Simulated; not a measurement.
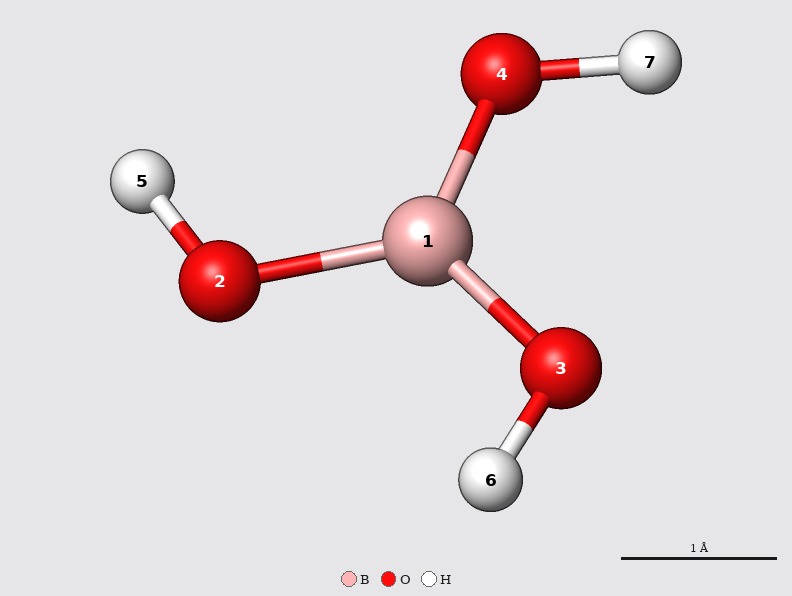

The atoms are numbered. The computed structure is the end point of a PBE0-D4/def2-TZVP optimisation.

> How are the neighbours of atom 2 arranged?

O2 has 2 neighbours (B1 at 1.37, H5 at 0.96 Å); the arrangement is bent.

> Describe the coordination of atom 1.

B1 has 3 neighbours (O2 at 1.37, O3 at 1.37, O4 at 1.37 Å); the arrangement is trigonal planar.

Timing: the PBE0-D4/def2-TZVP relaxation behind this (7 atoms in its input) took 3.1 s (wall time) on 8 threads of Arm Neoverse V2. The host was shared, so the time is rough. The program was a development build.
